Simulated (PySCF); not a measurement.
## Electronic structure of C₄H₈NSi₂ (doublet) in real space

```yaml
atoms:
  - { symbol: C, position_ang: [3.9001, 0.1183, -0.6369] }
  - { symbol: C, position_ang: [2.8359, -0.4521, -0.6028] }
  - { symbol: Si, position_ang: [1.2687, -1.3895, -0.4202] }
  - { symbol: Si, position_ang: [-0.3620, -0.4253, 0.8589] }
  - { symbol: N, position_ang: [-1.6578, -1.5732, 0.7717] }
  - { symbol: C, position_ang: [-0.7949, 1.3253, 0.2964] }
  - { symbol: C, position_ang: [-1.8460, 1.6582, -0.4421] }
  - { symbol: H, position_ang: [4.8177, 0.6304, -0.6936] }
  - { symbol: H, position_ang: [1.0120, -1.9306, -1.7671] }
  - { symbol: H, position_ang: [-0.0304, -0.3668, 2.2915] }
  - { symbol: H, position_ang: [-2.0394, -1.8057, -0.1310] }
  - { symbol: H, position_ang: [-2.4144, -1.4759, 1.4290] }
  - { symbol: H, position_ang: [-0.0774, 2.1010, 0.5396] }
  - { symbol: H, position_ang: [-2.0268, 2.6648, -0.7882] }
  - { symbol: H, position_ang: [-2.5899, 0.9292, -0.7272] }
```

Geometry: GFN2-xTB.

Computed with UKS B3LYP, pcH-1 on C H N Si, non-relativistic, mean-field spin-orbit, GIAO (PySCF).

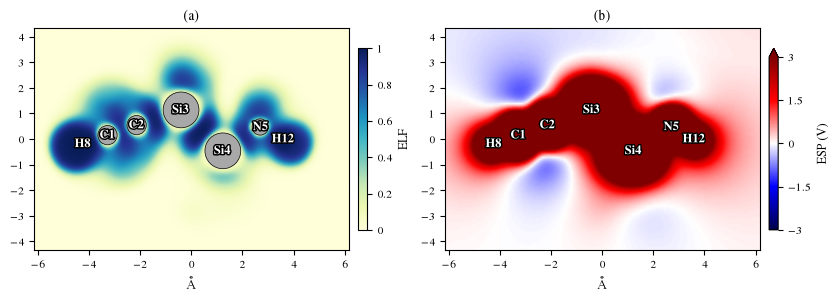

Figure 1. (a) ELF; (b) electrostatic potential on the plane of atoms C2, Si3 and Si4. Grey discs cover the atomic cores in the ELF map.

Read the bonding off the picture.

- The plane passes through C, Si, N and H nuclei.
- C–C (1.21 Å): the ELF peaks at about 0.85 between the atoms; a multiple bond.
- Si–N (1.73 Å): the ELF peaks at about 0.90 between the atoms; a polar covalent bond.
- C–Si (1.84 Å): the ELF peaks at about 0.95 between the atoms (localised, covalent bonding).
- Si–Si (2.29 Å): the ELF peaks at about 1 between the atoms: a shared electron pair.
- N–H (1.01 Å): the ELF climbs to about 1 towards the hydrogen, as it does in any bond to H (a covalent bond by its length).
- In this plane, outside the dense part of the molecule, the potential is most negative (−1.0 V) near C2.

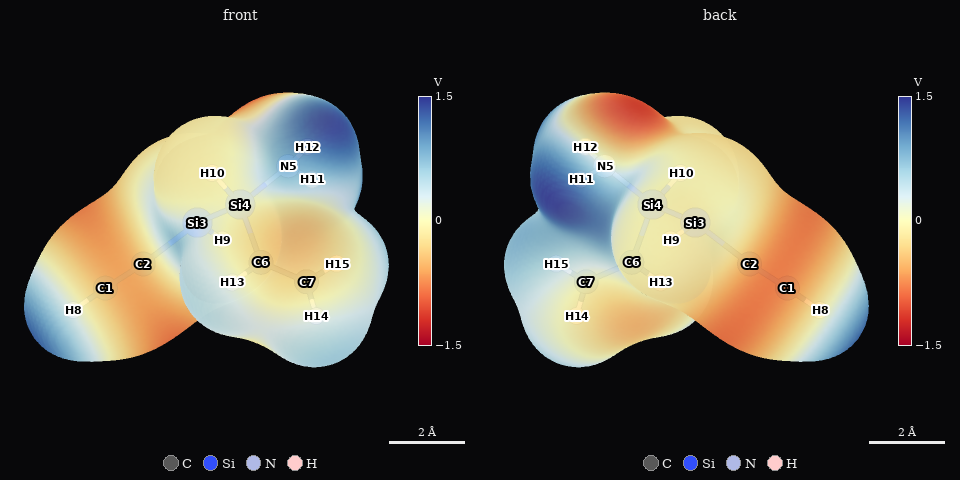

Figure 2. The electrostatic potential painted on the density surface at 0.001 e/bohr³, seen from the front and from behind; red is negative and blue positive.

Where is the surface potential most negative and most positive?

The most negative region (about −1.1 V) lies over N5, the most positive (about +1.4 V) over H11 and H12. N5 is a likely acceptor of a hydrogen bond.

Run time: the PySCF run behind this (15 atoms in its input) took 94 s on one thread of Arm Neoverse V2, with a peak memory of 1 GiB. The host was shared, so the time is rough.
